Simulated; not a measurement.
# Nb2Cu: one candidate structure, part 2 of 4

Where does Nb2Cu go from the start given, AlB2 type (P6/mmm, No. 191)?

DFT PBE, scalar-relativistic, plane waves, PAW. The steps go on from the part before.

### Step 3. Rough relaxation on the coarse mesh

Input file input.yaml:

```yaml
crystal:
  lattice:
    - [3.547045593, 0.0, 0.0]
    - [-1.7735227965, 3.0718315919, 0.0]
    - [0.0, 0.0, 3.829866504]
  atoms:
    - { symbol: Nb, position: [0.3333333333, 0.6666666667, 0.5] }
    - { symbol: Nb, position: [0.6666666667, 0.3333333333, 0.5] }
    - { symbol: Cu, position: [0.0, 0.0, 0.0] }
basis:
  ecutwfc: 420
kpoints:
  mp_grid: { grid: [6, 6, 4] }
hamiltonian:
  xc: pbe
scf:
  occupations: { method: gaussian, width: 0.1 }
  lower_state_search: "off"
output:
  forces: true
  stress: true
  eigenvalues: true
relax:
  adjacent_minimum: "off"
  f_tol: 0.04
  max_steps: 70
  cell: { stress_tol: 0.4 }
```

Launch:

```console
$ dft run input.yaml --threads 1 --pin off --max-ram 2560MiB --backend cpu --events-out ev --progress --plain --runs-dir out
```

The log of the run:

```text
Warning: RAYON_NUM_THREADS=1 ignored (pool sized by the plan → 1); use --threads N
Engine: dft, x86_64-unknown-linux-gnu
Pseudopotentials: kind: paw
Pseudopotential: Nb, paw, valence charge 13, recommended cutoff 420 eV (normal), Nb.paw
Pseudopotential: Cu, paw, valence charge 19, recommended cutoff 420 eV (normal), Cu.paw
Functional definition: PBE
  parameter kappa = 0.804
  parameter beta = 0.06672455060314922
  exchange = pbe_x(kappa = kappa, mu = beta*pi^2/3)
  correlation = pbe_c(beta = beta)
Crystal: 3 atoms, lattice volume = 41.730 Å³
Basis set: ecut = 420 eV, 811 PW (Γ), exchange–correlation on 48×48×54 points (8 copies of the dense FFT grid, shifted against one another)
Bands: 27, of which v1, the nominal top of the filled ones, is band 23 counted from 1 (22 counted from 0)
Symmetry: 24 space group operations
Space group: P6/mmm (ITA 191), of the structure as read, at distance tolerance 3.5e-5 Å
k-points: 21 of 144
Non-local potential: Nb, projectors of the file, l = 0: 3, l = 1: 2, l = 2: 2, l = 3: 1
Non-local potential: Cu, projectors of the file, l = 0: 3, l = 1: 2, l = 2: 3, l = 3: 1
PAW form: soft (Blöchl's): semilocal exchange-correlation on the pseudo side does not see the compensation charge
PAW one-centre angular grid: Nb, 590 points (default); XC on 64 Gauss nodes
PAW one-centre angular grid: Cu, 590 points (default); XC on 64 Gauss nodes
Initial density: superposition of atomic densities (neutral atoms: chi_scale 0, normalization atom), corrected by the library's trained network
Initial wavefunctions: pseudopotential atomic-orbital guess
Functional: x = pbe(κ = 0.804, μ = 0.2195149727645171), c = pbe(β = 0.06672455060314922)
SCF iter   1: F=—  HF=-15721.617854 eV  |F-HF|=—  |Δ(HF+E_count)|=         —  Δρ=4.40e-2  dr2=8.44e-1  ethr=1.77e-3  ⟨swp⟩=5.5  Hψ=2248  notcnv=0
preconditioner: auto → Resta (q_TF=auto, 2.763 Å⁻¹)  ε∞=7.2  [insulator: Δε(μ)=0.189 eV  Ē_g=11.920 eV  σ=0.100 eV  W_gap=0.71  n_scr=20 (ndim 8)  ℏωp=29.7 eV  f_vac=0.000  D(μ)=0.79/eV (n_scr^D=2)  ε∞_Penn≈7.2]
SCF iter   2: F=—  HF=-15721.587440 eV  |F-HF|=—  |Δ(HF+E_count)|=   3.04e-2  Δρ=4.76e-2  dr2=4.96e-1  ethr=1.77e-3  ⟨swp⟩=2.0  Hψ=1005  notcnv=0  defer=7
preconditioner: auto → Kerker (q_TF=auto, 2.763 Å⁻¹)  [metal: Δε(μ)=0.055 eV  Ē_g=6.057 eV  σ=0.100 eV  W_gap=0.29  n_scr=20 (ndim 8)  ℏωp=26.3 eV  f_vac=0.000  D(μ)=2.65/eV (n_scr^D=22)]
SCF iter   3: F=—  HF=-15721.482535 eV  |F-HF|=—  |Δ(HF+E_count)|=   1.05e-1  Δρ=9.35e-3  dr2=6.66e-2  ethr=1.10e-3  ⟨swp⟩=2.0  Hψ=1002  notcnv=0  defer=4
SCF iter   4: F=—  HF=-15721.467135 eV  |F-HF|=—  |Δ(HF+E_count)|=   1.54e-2  Δρ=8.00e-3  dr2=1.64e-2  ethr=1.48e-4  ⟨swp⟩=2.0  Hψ=862  notcnv=0  defer=5
SCF iter   5: F=—  HF=-15721.468732 eV  |F-HF|=—  |Δ(HF+E_count)|=   1.60e-3  Δρ=6.91e-3  dr2=2.00e-2  ethr=3.64e-5  ⟨swp⟩=2.0  Hψ=939  notcnv=0  defer=5
SCF iter   6: F=—  HF=-15721.467200 eV  |F-HF|=—  |Δ(HF+E_count)|=   1.53e-3  Δρ=5.02e-3  dr2=1.01e-2  ethr=3.64e-5  ⟨swp⟩=1.0  Hψ=570  notcnv=0  defer=5
SCF iter   7: F=—  HF=-15721.465792 eV  |F-HF|=—  |Δ(HF+E_count)|=   1.41e-3  Δρ=1.52e-3  dr2=9.25e-4  ethr=2.23e-5  ⟨swp⟩=1.2  Hψ=573  notcnv=0  defer=5
SCF iter   8: F=—  HF=-15721.465635 eV  |F-HF|=—  |Δ(HF+E_count)|=   1.57e-4  Δρ=2.56e-4  dr2=2.43e-5  ethr=2.05e-6  ⟨swp⟩=1.6  Hψ=608  notcnv=0  defer=5
SCF iter   9: F=—  HF=-15721.465557 eV  |F-HF|=—  |Δ(HF+E_count)|=   7.80e-5  Δρ=1.32e-5  dr2=5.74e-8  ethr=2.22e-10  ⟨swp⟩=5.8  Hψ=2843  notcnv=0
SCF iter  10: F=-15721.465557 eV  HF=-15721.465557 eV  |F-HF|=4.51e-9  |Δ(HF+E_count)|=   4.89e-9  Δρ=4.27e-6  dr2=3.52e-9  ethr=1.28e-10  ⟨swp⟩=2.4  Hψ=1952  notcnv=0
SCF 1 converged in 10 iterations: F = -15721.465557 eV  dr2 = 3.52e-9
relax step   1: F+E_penalty+E_count = -15721.46555725 eV  Δ(F+E_penalty+E_count) = +0.000e0 eV  max|allowed force component| = 2.220e-16 eV/Å  Δτ_max = 0.0000 Å  P = +87.269 GPa  Ω = 41.730 Å³  (10 SCF iters, dr2 threshold 1.00e-7 eV, accepted)
Crystal: 3 atoms, lattice volume = 45.812 Å³
Basis set: ecut = 420 eV, 901 PW (Γ), exchange–correlation on 48×48×54 points (8 copies of the dense FFT grid, shifted against one another)
Initial density: handed on by an earlier stage of this run
Initial wavefunctions: those handed on with the density
iter 1 solved again at ethr=2.21e-3 eV; its pass at ethr=3.10e-3 eV (dr2=9.96e-1 eV) is discarded
SCF iter   1: F=—  HF=-15724.236562 eV  |F-HF|=—  |Δ(HF+E_count)|=         —  Δρ=4.01e-2  dr2=9.97e-1  ethr=2.21e-3  ⟨swp⟩=1.0  Hψ=3431  notcnv=0
preconditioner: auto → Kerker (q_TF=auto, 2.720 Å⁻¹)  [metal: Δε(μ)=0.050 eV  Ē_g=5.912 eV  σ=0.100 eV  W_gap=0.27  n_scr=20 (ndim 8)  ℏωp=25.1 eV  f_vac=0.000  D(μ)=2.13/eV (n_scr^D=20)]
SCF iter   2: F=—  HF=-15724.160690 eV  |F-HF|=—  |Δ(HF+E_count)|=   7.59e-2  Δρ=3.81e-2  dr2=3.19e-1  ethr=2.21e-3  ⟨swp⟩=3.0  Hψ=899  notcnv=0
preconditioner: auto → Resta (q_TF=auto, 2.720 Å⁻¹)  ε∞=22.4  [insulator: Δε(μ)=0.124 eV  Ē_g=5.432 eV  σ=0.100 eV  W_gap=0.56  n_scr=20 (ndim 8)  ℏωp=25.1 eV  f_vac=0.000  D(μ)=0.91/eV (n_scr^D=2)  ε∞_Penn≈22.4]
SCF iter   3: F=—  HF=-15724.080503 eV  |F-HF|=—  |Δ(HF+E_count)|=   8.02e-2  Δρ=8.92e-3  dr2=9.64e-2  ethr=7.10e-4  ⟨swp⟩=2.0  Hψ=1135  notcnv=0  defer=3
SCF iter   4: F=—  HF=-15724.060704 eV  |F-HF|=—  |Δ(HF+E_count)|=   1.98e-2  Δρ=4.07e-3  dr2=6.67e-3  ethr=2.14e-4  ⟨swp⟩=2.0  Hψ=851  notcnv=0  defer=3
SCF iter   5: F=—  HF=-15724.060311 eV  |F-HF|=—  |Δ(HF+E_count)|=   3.93e-4  Δρ=2.10e-3  dr2=2.10e-3  ethr=1.48e-5  ⟨swp⟩=2.0  Hψ=868  notcnv=0  defer=3
SCF iter   6: F=—  HF=-15724.060177 eV  |F-HF|=—  |Δ(HF+E_count)|=   1.35e-4  Δρ=6.31e-4  dr2=1.81e-4  ethr=4.67e-6  ⟨swp⟩=1.6  Hψ=623  notcnv=0  defer=3
SCF iter   7: F=—  HF=-15724.060111 eV  |F-HF|=—  |Δ(HF+E_count)|=   6.61e-5  Δρ=8.61e-5  dr2=6.02e-6  ethr=4.02e-7  ⟨swp⟩=2.0  Hψ=746  notcnv=0  defer=3
SCF iter   8: F=—  HF=-15724.060109 eV  |F-HF|=—  |Δ(HF+E_count)|=   1.23e-6  Δρ=4.26e-5  dr2=8.66e-7  ethr=1.34e-8  ⟨swp⟩=2.0  Hψ=783  notcnv=0  defer=3
SCF iter   9: F=-15724.060109 eV  HF=-15724.060109 eV  |F-HF|=4.97e-8  |Δ(HF+E_count)|=   1.41e-7  Δρ=1.09e-5  dr2=5.74e-8  ethr=6.67e-10  ⟨swp⟩=5.9  Hψ=2450  notcnv=0
SCF 2 converged in 9 iterations: F = -15724.060109 eV  dr2 = 5.74e-8
relax step   2: F+E_penalty+E_count = -15724.06010929 eV  Δ(F+E_penalty+E_count) = -2.595e0 eV  max|allowed force component| = 1.974e-16 eV/Å  Δτ_max = 0.0000 Å  P = +45.299 GPa  Ω = 45.812 Å³  energy of the carried Pulay correction = -1.635e-3 eV  (9 SCF iters, dr2 threshold 3.00e-7 eV, accepted)
Crystal: 3 atoms, lattice volume = 48.540 Å³
Basis set: ecut = 420 eV, 937 PW (Γ), exchange–correlation on 48×48×54 points (8 copies of the dense FFT grid, shifted against one another)
iter 1 solved again at ethr=1.02e-3 eV; its pass at ethr=3.10e-3 eV (dr2=4.57e-1 eV) is discarded
SCF iter   1: F=—  HF=-15725.791711 eV  |F-HF|=—  |Δ(HF+E_count)|=         —  Δρ=2.53e-2  dr2=4.56e-1  ethr=1.02e-3  ⟨swp⟩=1.0  Hψ=3471  notcnv=0
preconditioner: auto → Resta (q_TF=auto, 2.694 Å⁻¹)  ε∞=22.3  [insulator: Δε(μ)=0.099 eV  Ē_g=5.289 eV  σ=0.100 eV  W_gap=0.51  n_scr=20 (ndim 8)  ℏωp=24.4 eV  f_vac=0.000  D(μ)=2.88/eV (n_scr^D=26)  ε∞_Penn≈22.3]
SCF iter   2: F=—  HF=-15725.733079 eV  |F-HF|=—  |Δ(HF+E_count)|=   5.86e-2  Δρ=8.22e-3  dr2=8.07e-2  ethr=1.01e-3  ⟨swp⟩=2.0  Hψ=737  notcnv=0
SCF iter   3: F=—  HF=-15725.712835 eV  |F-HF|=—  |Δ(HF+E_count)|=   2.02e-2  Δρ=6.36e-3  dr2=2.93e-2  ethr=1.79e-4  ⟨swp⟩=2.0  Hψ=982  notcnv=0
SCF iter   4: F=—  HF=-15725.708109 eV  |F-HF|=—  |Δ(HF+E_count)|=   4.73e-3  Δρ=2.20e-3  dr2=1.60e-3  ethr=6.51e-5  ⟨swp⟩=2.0  Hψ=742  notcnv=0
SCF iter   5: F=—  HF=-15725.707996 eV  |F-HF|=—  |Δ(HF+E_count)|=   1.13e-4  Δρ=8.09e-4  dr2=2.76e-4  ethr=3.55e-6  ⟨swp⟩=2.0  Hψ=827  notcnv=0
SCF iter   6: F=—  HF=-15725.707976 eV  |F-HF|=—  |Δ(HF+E_count)|=   1.98e-5  Δρ=1.82e-4  dr2=2.26e-5  ethr=6.14e-7  ⟨swp⟩=2.0  Hψ=872  notcnv=0
SCF iter   7: F=—  HF=-15725.707975 eV  |F-HF|=—  |Δ(HF+E_count)|=   1.77e-6  Δρ=4.65e-5  dr2=1.46e-6  ethr=5.03e-8  ⟨swp⟩=2.0  Hψ=813  notcnv=0
SCF iter   8: F=-15725.707974 eV  HF=-15725.707974 eV  |F-HF|=1.09e-7  |Δ(HF+E_count)|=   3.86e-7  Δρ=1.82e-5  dr2=1.81e-7  ethr=6.67e-10  ⟨swp⟩=7.1  Hψ=2779  notcnv=0
SCF 3 converged in 8 iterations: F = -15725.707974 eV  dr2 = 1.81e-7
relax step   3: F+E_penalty+E_count = -15725.70797412 eV  Δ(F+E_penalty+E_count) = -1.648e0 eV  max|allowed force component| = 2.961e-16 eV/Å  Δτ_max = 0.0000 Å  P = +22.136 GPa  Ω = 48.540 Å³  energy of the carried Pulay correction = -2.705e-3 eV  (8 SCF iters, dr2 threshold 3.00e-7 eV, accepted)
[... from here on, the SCF cycles and remarks between the steps are left out ...]
relax step   4: F+E_penalty+E_count = -15726.66159958 eV  Δ(F+E_penalty+E_count) = -9.536e-1 eV  max|allowed force component| = 4.318e-16 eV/Å  Δτ_max = 0.0000 Å  P = +10.531 GPa  Ω = 49.697 Å³  energy of the carried Pulay correction = -3.203e-3 eV  (8 SCF iters, dr2 threshold 3.00e-7 eV, accepted)
relax step   5: F+E_penalty+E_count = -15727.24927650 eV  Δ(F+E_penalty+E_count) = -5.877e-1 eV  max|allowed force component| = 4.688e-16 eV/Å  Δτ_max = 0.0000 Å  P = +5.790 GPa  Ω = 49.758 Å³  energy of the carried Pulay correction = -3.311e-3 eV  (8 SCF iters, dr2 threshold 3.00e-7 eV, accepted)
relax step   6: F+E_penalty+E_count = -15727.67634868 eV  Δ(F+E_penalty+E_count) = -4.271e-1 eV  max|allowed force component| = 2.961e-16 eV/Å  Δτ_max = 0.0000 Å  P = +2.504 GPa  Ω = 49.138 Å³  energy of the carried Pulay correction = -3.181e-3 eV  (8 SCF iters, dr2 threshold 3.00e-7 eV, accepted)
relax step   7: F+E_penalty+E_count = -15728.02765968 eV  Δ(F+E_penalty+E_count) = -3.513e-1 eV  max|allowed force component| = 1.727e-16 eV/Å  Δτ_max = 0.0000 Å  P = +1.591 GPa  Ω = 47.892 Å³  energy of the carried Pulay correction = -2.819e-3 eV  (6 SCF iters, dr2 threshold 3.00e-7 eV, accepted)
relax step   8: F+E_penalty+E_count = -15728.17176940 eV  Δ(F+E_penalty+E_count) = -1.441e-1 eV  max|allowed force component| = 2.899e-16 eV/Å  Δτ_max = 0.0000 Å  P = +3.118 GPa  Ω = 46.342 Å³  energy of the carried Pulay correction = -2.331e-3 eV  (6 SCF iters, dr2 threshold 3.00e-7 eV, accepted)
relax step   9: F+E_penalty+E_count = -15728.17914116 eV  Δ(F+E_penalty+E_count) = -7.372e-3 eV  max|allowed force component| = 3.454e-16 eV/Å  Δτ_max = 0.0000 Å  P = +0.202 GPa  Ω = 47.104 Å³  energy of the carried Pulay correction = -2.599e-3 eV  (6 SCF iters, dr2 threshold 3.00e-7 eV, accepted)
relax step  10: F+E_penalty+E_count = -15728.17976270 eV  Δ(F+E_penalty+E_count) = -6.215e-4 eV  max|allowed force component| = 2.899e-16 eV/Å  Δτ_max = 0.0000 Å  P = -0.417 GPa  Ω = 47.140 Å³  energy of the carried Pulay correction = -2.618e-3 eV  (6 SCF iters, dr2 threshold 3.00e-7 eV, accepted)
relax step  11: F+E_penalty+E_count = -15728.17993955 eV  Δ(F+E_penalty+E_count) = -1.769e-4 eV  max|allowed force component| = 2.344e-16 eV/Å  Δτ_max = 0.0000 Å  P = -0.006 GPa  Ω = 47.074 Å³  energy of the carried Pulay correction = -2.593e-3 eV  (6 SCF iters, dr2 threshold 3.00e-7 eV, accepted)
relax step  12: F+E_penalty+E_count = -15728.47835308 eV  Δ(F+E_penalty+E_count) = -2.984e-1 eV  max|allowed force component| = 2.220e-16 eV/Å  Δτ_max = 0.0000 Å  P = +8.544 GPa  Ω = 47.074 Å³  stress off target by 1.25e1 GPa  SCF on the basis re-selected at this cell (its energy is not comparable with the rows above)  (7 SCF iters)
relax step  13: F+E_penalty+E_count = -15728.56390977 eV  Δ(F+E_penalty+E_count) = -8.556e-2 eV  max|allowed force component| = 1.110e-16 eV/Å  Δτ_max = 0.0000 Å  P = +2.942 GPa  Ω = 48.565 Å³  energy of the carried Pulay correction = -5.576e-4 eV  (6 SCF iters, dr2 threshold 3.00e-7 eV, accepted)
relax step  14: F+E_penalty+E_count = -15728.57859050 eV  Δ(F+E_penalty+E_count) = -1.468e-2 eV  max|allowed force component| = 1.480e-16 eV/Å  Δτ_max = 0.0000 Å  P = -0.995 GPa  Ω = 49.852 Å³  energy of the carried Pulay correction = -1.160e-3 eV  (6 SCF iters, dr2 threshold 3.00e-7 eV, accepted)
relax step  15: F+E_penalty+E_count = -15728.57984535 eV  Δ(F+E_penalty+E_count) = -1.255e-3 eV  max|allowed force component| = 2.961e-16 eV/Å  Δτ_max = 0.0000 Å  P = -0.046 GPa  Ω = 49.520 Å³  energy of the carried Pulay correction = -9.972e-4 eV  (6 SCF iters, dr2 threshold 3.00e-7 eV, accepted)
Basis set: ecut = 420 eV, 963 PW (Γ), exchange–correlation on 64×64×40 points (8 copies of the dense FFT grid, shifted against one another)
iter 1 solved again at ethr=4.61e-8 eV; its pass at ethr=3.10e-3 eV (dr2=2.08e-5 eV) is discarded
SCF iter   1: F=—  HF=-15728.579924 eV  |F-HF|=—  |Δ(HF+E_count)|=         —  Δρ=7.36e-4  dr2=6.28e-6  ethr=4.61e-8  ⟨swp⟩=3.0  Hψ=3637  notcnv=0
preconditioner: auto → none  [metal: Δε(μ)=0.024 eV  Ē_g=4.382 eV  σ=0.100 eV  W_gap=0.13  n_scr=8 (ndim 8)  ℏωp=24.2 eV  f_vac=0.000  D(μ)=3.79/eV (n_scr^D=44)]
SCF iter   2: F=—  HF=-15728.580403 eV  |F-HF|=—  |Δ(HF+E_count)|=   4.78e-4  Δρ=3.67e-4  dr2=1.55e-6  ethr=1.40e-8  ⟨swp⟩=1.0  Hψ=567  notcnv=0
SCF iter   3: F=—  HF=-15728.580552 eV  |F-HF|=—  |Δ(HF+E_count)|=   1.49e-4  Δρ=1.93e-5  dr2=8.92e-8  ethr=3.44e-9  ⟨swp⟩=1.8  Hψ=725  notcnv=0
iter 4 did not close the SCF: its close was put off for the readings that it lacked (scf_convergence_deferred on its scf_iter line)
SCF iter   4: F=-15728.580552 eV  HF=-15728.580552 eV  |F-HF|=1.24e-9  |Δ(HF+E_count)|=   3.76e-8  Δρ=3.01e-6  dr2=1.53e-9  ethr=1.98e-10  ⟨swp⟩=2.0  Hψ=1007  notcnv=0
iter 5 did not close the SCF: its close was put off for the readings that it lacked (scf_convergence_deferred on its scf_iter line)
SCF iter   5: F=-15728.580552 eV  HF=-15728.580552 eV  |F-HF|=2.00e-11  |Δ(HF+E_count)|=   1.83e-9  Δρ=3.53e-7  dr2=3.58e-11  ethr=3.40e-12  ⟨swp⟩=2.2  Hψ=844  notcnv=0
SCF iter   6: F=-15728.580552 eV  HF=-15728.580552 eV  |F-HF|=1.82e-12  |Δ(HF+E_count)|=    0.00e0  Δρ=8.60e-8  dr2=2.89e-12  ethr=1.00e-12  ⟨swp⟩=2.1  Hψ=1663  notcnv=0
SCF 16 converged in 6 iterations: F = -15728.580552 eV  dr2 = 2.89e-12
relax step  16: F+E_penalty+E_count = -15728.58055168 eV  Δ(F+E_penalty+E_count) = -7.063e-4 eV  max|allowed force component| = 2.591e-16 eV/Å  Δτ_max = 0.0000 Å  P = -0.081 GPa  Ω = 49.520 Å³  stress off target by 8.16e-2 GPa  SCF on the basis re-selected at this cell (its energy is not comparable with the rows above)  (6 SCF iters)
basis re-selected at this cell: Δ(F+E_penalty+E_count) = -7.063e-4 eV, ΔP = -0.035 GPa vs the last step (what re-selecting the basis moved, of the pressure what is left beyond the Pulay correction that the steps carried, after the strain that the cell walked since its last selection, with what the two solves' SCF thresholds leave and, on support functions, any second-order correction that the steps lacked; it is no measure of the basis error at this ecutwfc). The dense FFT grid was sized anew with the basis: this SCF ran on 32×32×20 points, the steps before it on 30×30×20, so part of this shift can come from that change (see relax.cell in the input reference). This SCF's stress stands 8.16e-2 GPa from its target on what of the cell is left free (relax.cell.stress_tol is 4.00e-1 GPa) and its largest allowed force component is 2.59e-16 eV/Å (relax.f_tol is 4.00e-2 eV/Å): within both
SCF converged after 6 iterations
Free energy (F): -15728.580552 eV
Harris-Foulkes:  -15728.580552 eV  (|F-HF|=1.82e-12)
Internal energy: -15728.561602 eV  (E = F + TS)
E sigma→0 (E₀):  -15728.571077 eV
Entropy (-TS):   -0.018949 eV (-6.316 meV/atom)
Fermi energy:    16.807882 eV
--- Per-component energies (eV) ---
  E_band       = -515.278235
  E_kinetic    = 1090.543726
  E_local      = -6161.906156  (includes V_loc(G=0)·N_el)
  E_nonlocal   = 630.411822
  E_hartree    = 2566.081393
  E_xc         = -440.357408
  E_vxc        = -541.137456  (∫ρ·V_xc dr)
  E_paw        = -7809.021946  (= ΣΔE_a)
  E_vpaw       = -665.353250  (= ΣTr[D̂ρ^β])
  E_aug_tail   = 0.000299  (compensation charges beyond the density's cutoff)
  E_ewald      = -5604.313333
  E_smearing   = -0.018949  (= −TS)
  E_closure    = -0.000000  (closes the sum)
  Σ components = -15728.580552   (vs F -15728.580552, Δ=0.00e0)
--- Forces (eV/Å), atoms counted from 1 ---
  atom   1  Nb     0.00000000     0.00000000     0.00000000
  atom   2  Nb    -0.00000000    -0.00000000    -0.00000000
  atom   3  Cu    -0.00000000     0.00000000     0.00000000
  max |Σ_I F_I| component: 5.55e-17 eV/Å
--- Stress (GPa, compression-positive) ---
       -0.081575      -0.000000      -0.000000
       -0.000000      -0.081575      -0.000000
       -0.000000      -0.000000      -0.080165
  P = ⅓ Tr σ = -0.0811 GPa (-0.811 kbar)
--- Band table (eV; the first three rows and the last of 21) ---
  k-point 0: bands = ["-95.4448", "-52.8100", "-52.8100", "-52.7909", "-37.7201", "-37.3155", "-14.2932", "-14.2932", "-13.1362", "-13.0643", "-13.0643", "-12.8494", "10.0444", "13.2315", "14.2458", "14.2458", "14.7342", "14.7342", "14.9661", "15.2590", "15.2590", "15.9440", "17.1802", "17.1802", "19.0794", "19.0794", "21.5151"]
  k-point 1: bands = ["-95.4442", "-52.8092", "-52.8092", "-52.8013", "-37.6439", "-37.2448", "-14.2108", "-14.2108", "-13.7818", "-13.4227", "-13.0036", "-13.0036", "11.4395", "13.8111", "13.8111", "13.9739", "13.9739", "14.0505", "16.3174", "16.3670", "16.3670", "16.5201", "16.5201", "18.0381", "18.0381", "18.8671", "19.6371"]
  k-point 2: bands = ["-95.4435", "-52.8116", "-52.8083", "-52.8083", "-37.5664", "-37.1729", "-14.3807", "-14.1268", "-14.1268", "-13.9605", "-12.9421", "-12.9421", "13.1051", "13.1051", "13.6287", "13.6287", "13.8775", "14.1834", "15.9384", "15.9384", "16.7866", "16.9611", "16.9611", "18.1279", "18.1279", "18.5746", "18.5746"]
  k-point 20: bands = ["-95.4435", "-52.8116", "-52.8083", "-52.8083", "-37.3728", "-37.3728", "-14.2847", "-14.1723", "-14.1723", "-13.5388", "-13.5388", "-12.7589", "12.2342", "13.8339", "13.8339", "14.3871", "14.3965", "14.3965", "14.7566", "14.7566", "15.4496", "16.8180", "16.8180", "19.2405", "19.6825", "20.9995", "20.9995"]
--- Relaxed structure (14 steps of the walk, 14 accepted, 2 SCFs on fresh bases) ---
  F+E_penalty+E_count = -15728.58055168 eV   max|allowed force component| = 2.591e-16 eV/Å   (the final SCF, on the basis selected at the relaxed cell)
  cell:  # Å, volume = 49.5201 Å³
    - [4.542295144378037, 6.819425177531779e-33, -6.565030255144913e-34]
    - [-2.2711475721890184, 3.9337429865180833, 3.9669606184013594e-33]
    - [-1.4176975633820924e-33, 3.969553177469858e-33, 2.771408483074284]
  atoms:
    - { symbol: Nb, position: [0.3333333333333333, 0.6666666666666666, 0.49999999999999994] }
    - { symbol: Nb, position: [0.6666666666666665, 0.3333333333333333, 0.49999999999999994] }
    - { symbol: Cu, position: [-2.9672968622482573e-34, 2.028927402357449e-34, 7.859546650138209e-35] }
```

Wall time 48 s (1 thread of Intel Xeon at 2.70GHz, shared host); peak memory 0.37 GiB.

Step by step:

| step | energy from step 1 (eV/cell) | largest force component (eV/Å) | pressure (GPa) | volume (Å³) |
| --- | --- | --- | --- | --- |
| 1 | 0.0000 | 0.0000 | 87.27 | 41.73 |
| 2 | -2.5946 | 0.0000 | 45.30 | 45.81 |
| 3 | -4.2424 | 0.0000 | 22.14 | 48.54 |
| 4 | -5.1960 | 0.0000 | 10.53 | 49.70 |
| 5 | -5.7837 | 0.0000 | 5.79 | 49.76 |
| 6 | -6.2108 | 0.0000 | 2.50 | 49.14 |
| 7 | -6.5621 | 0.0000 | 1.59 | 47.89 |
| 8 | -6.7062 | 0.0000 | 3.12 | 46.34 |
| 9 | -6.7136 | 0.0000 | 0.20 | 47.10 |
| 10 | -6.7142 | 0.0000 | -0.42 | 47.14 |
| 11 | -6.7144 | 0.0000 | -0.01 | 47.07 |
| 12 | -7.0128 | 0.0000 | 8.54 | 47.07 |
| 13 | -7.0984 | 0.0000 | 2.94 | 48.57 |
| 14 | -7.1130 | 0.0000 | -0.99 | 49.85 |
| 15 | -7.1143 | 0.0000 | -0.05 | 49.52 |
| 16 | -7.1150 | 0.0000 | -0.08 | 49.52 |

Step 1 is the start. Steps 12, 16 each repeat the geometry before them on a plane-wave basis chosen anew, so the energy can jump there without any move.

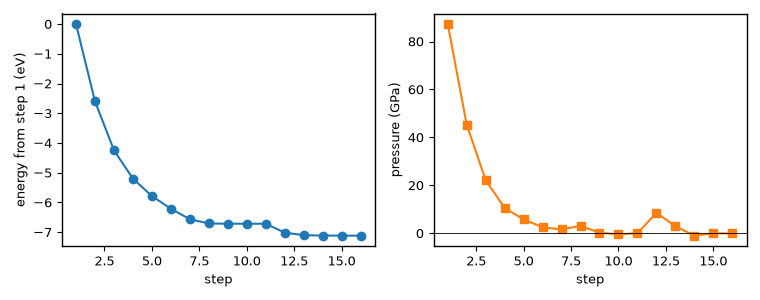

Energy and pressure along the relaxation.

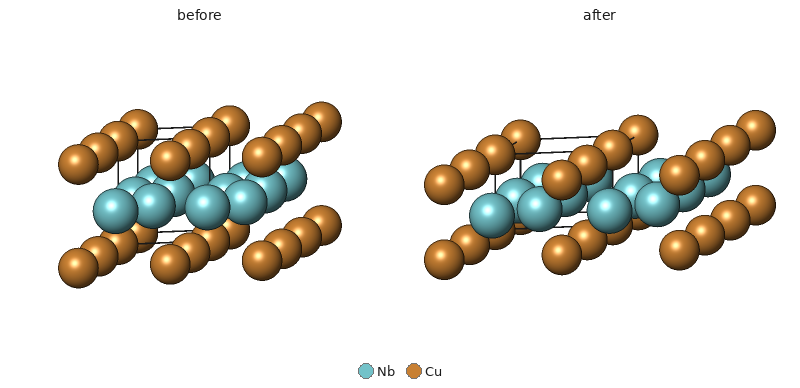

Before and after, at one scale.

|  | before | after | change |
| --- | --- | --- | --- |
| a (Å) | 3.547 | 4.542 | +28.1 % |
| b (Å) | 3.547 | 4.542 | +28.1 % |
| c (Å) | 3.830 | 2.771 | -27.6 % |
| volume (Å³/atom) | 13.91 | 16.51 | +18.7 % |
| shortest distance (Å) | 2.048 | 2.622 | +28.1 % |
| space group (0.01 Å) | P6/mmm | P6/mmm | same |

The run keeps the 24 symmetry operations of the start, so it could not have lowered the symmetry.

(Part 2 of 4 ends here.)
